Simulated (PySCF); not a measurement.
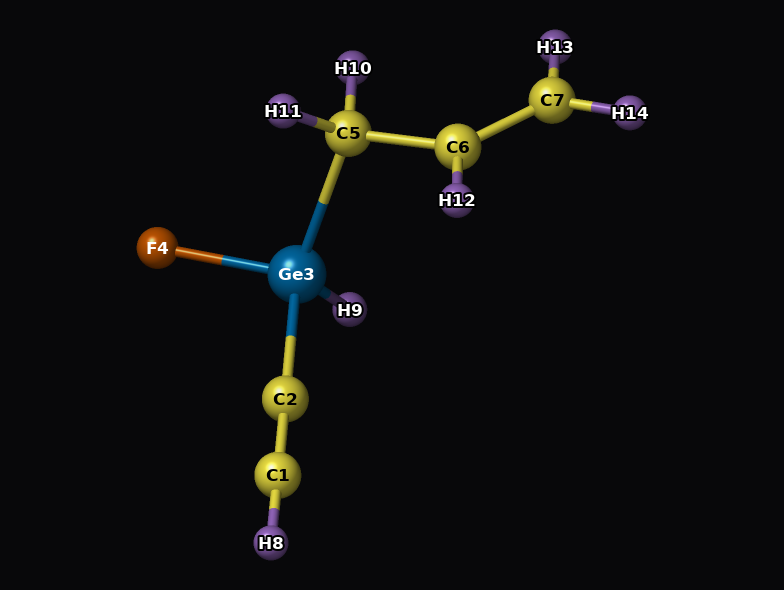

The geometry was computed by an optimisation with GFN2-xTB. No frequency run is at hand to confirm it as a minimum. Electric field gradients from the ground-state density, B3LYP/pcJ-1 (pcSseg-1 on Ge) (PySCF 2.14.0), non-relativistic apart from any core potentials.

Give the largest field-gradient component, the quadrupole coupling constant and the asymmetry for 73Ge at Ge3 (Q = −196 mb), 2H at H8 (Q = 2.86 mb), 2H at H9 (Q = 2.86 mb).

```
atom  V_zz (a.u.)  e²qQ/h (MHz)     η
 Ge3        1.863         −85.8  0.58
  H8        0.372         0.250  0.00
  H9        0.147         0.099  0.01
```

The geometry is semi-empirical. Around Ge such bond lengths and angles can be off by a tenth of an ångström or more and by several degrees, and values that hang on the shape move with them.

Timing: the PySCF run behind this (14 atoms in its input) took 97 s of wall time on one thread of Arm Neoverse V1, with a peak memory of 1.1 GiB. The host was shared with other jobs.
